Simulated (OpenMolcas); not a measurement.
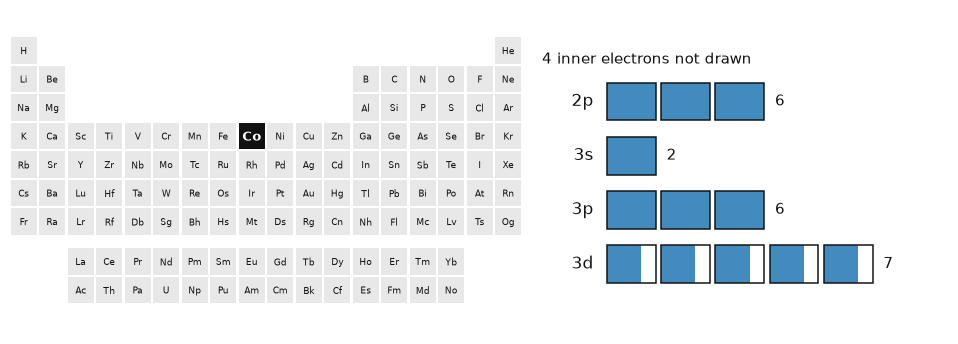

Left, the place of cobalt in the periodic table; right, the outer shells of the leading configuration of the lowest level: a box for each of the 2l + 1 orbitals, shaded by the share of the shell that is filled, with the electron count at the right.

# Co²⁺ complex: multiconfigurational calculation (part 1 of 2)

System: Co²⁺ with 6 ligands (F; octahedron, 2.027 Å), embedded in KZnF3 by model potentials and point charges, whose field is part of the energies.
Method: state-averaged CASSCF, active space 7 electrons in the shell 3d, basis ANO-RCC-VTZP on the metal and ANO-RCC-VDZP on the ligands, DKH2 scalar Hamiltonian, spin-orbit coupling by RASSI with atomic mean-field integrals (OpenMolcas).

**Input**
```
&GATEWAY
Basis set
Co.ANO-RCC-VTZP.
Co1 0.0 0.0 0.0 Angstrom
End of basis
Basis set
F.ANO-RCC-VDZP.
L1 2.027000 0.000000 0.000000 Angstrom
L2 0.000000 2.027000 0.000000 Angstrom
L3 0.000000 0.000000 2.027000 Angstrom
End of basis
Basis set
Zn.EMB-AIMP.Lopez-Moraza.11s8p.1s1p.ECP.KZnF3.
PseudoCharge
* 3 symmetry-unique lattice sites within 7.6 angstrom
End of basis
Basis set
K.EMB-AIMP.Lopez-Moraza.0s.0s.ECP.KZnF3.
PseudoCharge
* 16 symmetry-unique lattice sites within 7.6 angstrom
End of basis
Basis set
Zn.EMB-AIMP.Lopez-Moraza.0s.0s.ECP.KZnF3.
PseudoCharge
* 10 symmetry-unique lattice sites within 7.6 angstrom
End of basis
Basis set
F.EMB-AIMP.Lopez-Moraza.0s.0s.ECP.KZnF3.
PseudoCharge
* 39 symmetry-unique lattice sites within 7.6 angstrom
End of basis
Symmetry
XYZ
AngMom=0.0 0.0 0.0
AMFI
RICD
XField
1521 Angstrom 0
* Evjen-weighted lattice charges
&SEWARD
&RASSCF
FileOrb=start.orb
Symmetry=1
Spin=4
nActEl=7 0 0
Inactive=18 21
Ras2=5 0
CIRoot=10 10 1
SDav=10
CIMx=300
Iter=150 100
PrWF=0.3
OrbListing=Nothing
MaxOrb=0
LevShft=1.0
>>> COPY $Project.JobIph JOB001
&RASSCF
FileOrb=start.orb
Symmetry=1
Spin=2
nActEl=7 0 0
Inactive=18 21
Ras2=5 0
CIRoot=40 40 1
SDav=40
CIMx=300
Iter=150 100
PrWF=0.3
OrbListing=Nothing
MaxOrb=0
LevShft=1.0
>>> COPY $Project.JobIph JOB002
&RASSI
NrOfJobIphs=2 10 40
1 2 3 4 5 6 7 8 9 10
1 2 3 4 5 6 7 8 9 10 11 12 13 14 15 16 17 18 19 20 21 22 23 24 25 26 27
28 29 30 31 32 33 34 35 36 37 38 39 40
IphNames
JOB001
JOB002
EJob
SpinOrbit
DIPRint=1.0
SOCoupling=1000.0
Subsets=2
Property=9
'ANGMOM' 1 'ANGMOM' 2 'ANGMOM' 3 'MLTPL  1' 1 'MLTPL  1' 2 'MLTPL  1' 3
'AMFI' 1 'AMFI' 2 'AMFI' 3
SOProperty=3
'ANGMOM' 1 'ANGMOM' 2 'ANGMOM' 3
```

The file start.orb holds starting orbitals from an earlier step. A driver script formed the levels outside the program, from RASSI's spin-orbit matrix and the active-space energies, averaged over the components of each term or state.

Hardware: 1 thread of Intel Xeon @ 2.50GHz (Skylake/Cascade Lake), 16 GiB of memory available, shared host.

Run as:
```bash
OMP_NUM_THREADS=1 MOLCAS_MEM=2457 MOLCAS_PROJECT=a pymolcas a.inp > a.log  # once for each step of the input, in one work folder
```

**The program's output (extracts)**
```
--- SEWARD ---
Basis set label: CO.ANO-RCC...6S5P3D2F1G.

      Electronic valence basis set:
      ------------------
      Associated Effective Charge  27.000000 au
      Associated Actual Charge     27.000000 au
      Nuclear Model: Point charge

      Shell  nPrim  nBasis  Cartesian Spherical Contaminant
         s      21       6        X
         p      15       5        X
         d      10       3                 X
         f       6       2                 X
         g       4       1                 X
                  Relativistic Douglas-Kroll-Hess integrals:
                    - DKH order of Hamiltonian: 2
                    - DKH order of Properties : 0
                  Atomic mean-field integrals
--- RASSCF ---
Wave function specifications:
      -----------------------------

      Number of closed shell electrons          78
      Number of electrons in active shells       7
      Max number of holes in RAS1 space          0
      Max nr of electrons in RAS3 space          0
      Number of inactive orbitals               39
      Number of active orbitals                  5
      Number of secondary orbitals             123
      Spin quantum number                      1.5
      State symmetry                             1
Orbital specifications:
      -----------------------

      Symmetry species                           1   2
                                                ag  au
      Frozen orbitals                            0   0
      Inactive orbitals                         18  21
      Active orbitals                            5   0
      RAS1 orbitals                              0   0
      RAS2 orbitals                              5   0
      RAS3 orbitals                              0   0
      Secondary orbitals                        61  62
      Deleted orbitals                           0   0
      Number of basis functions                 84  83
      Number of CSFs                            10
      Number of root(s) required                10
      Iter CI   SX   CI       RASSCF       Energy    max ROT     max BLB   max BLB  Level Ln srch  Step   QN
          iter iter root      energy       change     param      element    value   shift minimum  type update
 Nr of preliminary CI iterations:   1
      Total energies have been shifted. Add                -1000.00 au
        1   1   13    0  -990.43977331    0.00E+00  -5.22E-02   18  73 1  4.51E-01*  1.07   0.00    SX    NO
        2   1   13    0  -991.21184506   -7.72E-01* -3.67E-02   18  73 1  1.24E-01*  0.77   0.00    SX    NO
        3   1   12    0  -991.27653082   -6.47E-02* -1.13E-02   21  24 2  2.87E-02*  0.73   0.00    SX    NO
        4   1   12    0  -991.28324659   -6.72E-03* -4.26E-03   21  24 2  1.59E-02*  0.72   0.00    SX    NO
        5   1   11    0  -991.28453806   -1.29E-03* -3.49E-03   21  24 2  8.85E-03*  0.72   1.84    LS   YES
        6   1   11    0  -991.28487754   -3.39E-04* -1.48E-03    6  34 2 -9.95E-03*  0.72   1.03    QN   YES
        7   1   10    0  -991.28499925   -1.22E-04*  7.61E-04   23  29 1 -2.47E-03*  0.71   0.97    QN   YES
        8   1    9    0  -991.28502768   -2.84E-05*  3.14E-04    6  34 2  6.02E-04*  0.71   1.41    LS   YES
        9   1    9    0  -991.28503007   -2.39E-06* -1.32E-04   21  72 2  4.43E-04*  0.71   0.94    QN   YES
       10   1    8    0  -991.28503137   -1.30E-06* -6.09E-05   15  64 1  1.22E-04*  0.71   1.17    QN   YES
       11   1    7    0  -991.28503150   -1.35E-07*  1.76E-05   18  33 1 -3.99E-05   0.71   1.28    QN   YES
       12   1    5    0  -991.28503151   -7.52E-09   2.64E-05   18  33 1 -1.49E-05   0.71   2.50    LS   YES
      Convergence after 12 iterations
       13   1    5    0  -991.28503149    1.33E-08*  2.64E-05   15  64 1 -4.75E-05   0.71   2.50    LS   YES
      Natural orbitals and occupation numbers for root  1
      sym 1:   1.890209   1.109791   1.109791   1.890209   1.000000
      Natural orbitals and occupation numbers for root  2
      sym 1:   1.109818   1.890182   1.000000   1.890182   1.109818
      Natural orbitals and occupation numbers for root  3
      sym 1:   1.109788   1.890212   1.000000   1.890212   1.109788
::    RASSCF root number  1 Total energy:  -1991.33125813
::    RASSCF root number  2 Total energy:  -1991.33125813
::    RASSCF root number  3 Total energy:  -1991.33125813
::    RASSCF root number  4 Total energy:  -1991.30352476
::    RASSCF root number  5 Total energy:  -1991.30352476
::    RASSCF root number  6 Total energy:  -1991.30352476
::    RASSCF root number  7 Total energy:  -1991.27064853
::    RASSCF root number  8 Total energy:  -1991.22510592
::    RASSCF root number  9 Total energy:  -1991.22510592
::    RASSCF root number 10 Total energy:  -1991.22510592
--- RASSCF ---
Wave function specifications:
      -----------------------------

      Number of closed shell electrons          78
      Number of electrons in active shells       7
      Max number of holes in RAS1 space          0
      Max nr of electrons in RAS3 space          0
      Number of inactive orbitals               39
      Number of active orbitals                  5
      Number of secondary orbitals             123
      Spin quantum number                      0.5
      State symmetry                             1
Orbital specifications:
      -----------------------

      Symmetry species                           1   2
                                                ag  au
      Frozen orbitals                            0   0
      Inactive orbitals                         18  21
      Active orbitals                            5   0
      RAS1 orbitals                              0   0
      RAS2 orbitals                              5   0
      RAS3 orbitals                              0   0
      Secondary orbitals                        61  62
      Deleted orbitals                           0   0
      Number of basis functions                 84  83
      Number of CSFs                            40
      Number of root(s) required                40
      Iter CI   SX   CI       RASSCF       Energy    max ROT     max BLB   max BLB  Level Ln srch  Step   QN
          iter iter root      energy       change     param      element    value   shift minimum  type update
 Nr of preliminary CI iterations:   1
      Total energies have been shifted. Add                -1000.00 au
        1   1    9    0  -991.16471434    0.00E+00   8.12E-03   20  26 1 -1.34E-02*  0.73   0.00    SX    NO
        2   1   10    0  -991.16526164   -5.47E-04* -4.28E-03    9  34 2 -1.00E-02*  0.74   0.00    SX    NO
        3   1    9    0  -991.16535023   -8.86E-05*  1.15E-03   20  26 1 -2.85E-03*  0.73   0.00    SX    NO
        4   1    9    0  -991.16536625   -1.60E-05* -7.80E-04    7  32 2 -2.06E-03*  0.73   0.00    SX    NO
        5   1    8    0  -991.16536948   -3.23E-06*  2.37E-04   20  26 1 -6.72E-04*  0.73   0.83    QN   YES
        6   1    7    0  -991.16537028   -8.03E-07*  1.32E-04   20  26 1 -1.34E-04*  0.73   1.34    QN   YES
        7   1    6    0  -991.16537033   -5.08E-08*  1.98E-04   19  24 2  1.76E-05   0.73   2.50    LS   YES
        8   1    7    0  -991.16537021    1.22E-07*  1.33E-04   20  26 1  2.00E-04*  0.73   0.04    LS   YES
        9   1    6    0  -991.16537032   -1.15E-07*  5.75E-05   20  26 1  6.46E-05   0.73   1.27    QN   YES
       10   1    5    0  -991.16537033   -5.88E-09  -3.98E-06   19  24 2  9.46E-06   0.73   0.67    QN   YES
      Convergence after 10 iterations
       11   1    5    0  -991.16537033    1.22E-09  -3.98E-06   10  24 1  5.60E-06   0.73   0.67    QN   YES
      Natural orbitals and occupation numbers for root  1
      sym 1:   1.956600   1.918714   0.184687   1.918265   1.021734
      Natural orbitals and occupation numbers for root  2
      sym 1:   1.905786   1.943672   0.184687   1.944121   1.021734
      Natural orbitals and occupation numbers for root  3
      sym 1:   1.887018   1.086885   1.025782   1.906238   1.094077
::    RASSCF root number  1 Total energy:  -1991.26165468
::    RASSCF root number  2 Total energy:  -1991.26165468
::    RASSCF root number  3 Total energy:  -1991.23970099
::    RASSCF root number  4 Total energy:  -1991.23970099
::    RASSCF root number  5 Total energy:  -1991.23970099
::    RASSCF root number  6 Total energy:  -1991.23849091
::    RASSCF root number  7 Total energy:  -1991.23849091
::    RASSCF root number  8 Total energy:  -1991.23849091
::    RASSCF root number  9 Total energy:  -1991.22065566
::    RASSCF root number 10 Total energy:  -1991.21310771
::    RASSCF root number 11 Total energy:  -1991.21310771
::    RASSCF root number 12 Total energy:  -1991.21310771
::    RASSCF root number 13 Total energy:  -1991.20117058
::    RASSCF root number 14 Total energy:  -1991.20117058
::    RASSCF root number 15 Total energy:  -1991.20117058
::    RASSCF root number 16 Total energy:  -1991.19884239
::    RASSCF root number 17 Total energy:  -1991.19884239
::    RASSCF root number 18 Total energy:  -1991.19884239
::    RASSCF root number 19 Total energy:  -1991.18962519
::    RASSCF root number 20 Total energy:  -1991.18962519
::    RASSCF root number 21 Total energy:  -1991.17566431
::    RASSCF root number 22 Total energy:  -1991.17566431
::    RASSCF root number 23 Total energy:  -1991.17566431
::    RASSCF root number 24 Total energy:  -1991.17412021
::    RASSCF root number 25 Total energy:  -1991.17412021
::    RASSCF root number 26 Total energy:  -1991.17369989
::    RASSCF root number 27 Total energy:  -1991.17369989
::    RASSCF root number 28 Total energy:  -1991.17369989
::    RASSCF root number 29 Total energy:  -1991.11817517
::    RASSCF root number 30 Total energy:  -1991.11817517
```

(Continued in part 2.) Outcome of the run: converged.

Run time: the OpenMolcas run behind this (15 atoms in its input) needed 37 s of wall time on one thread of Intel Xeon Platinum 8259CL (Skylake/Cascade Lake). The machine was shared, so the time is rough.
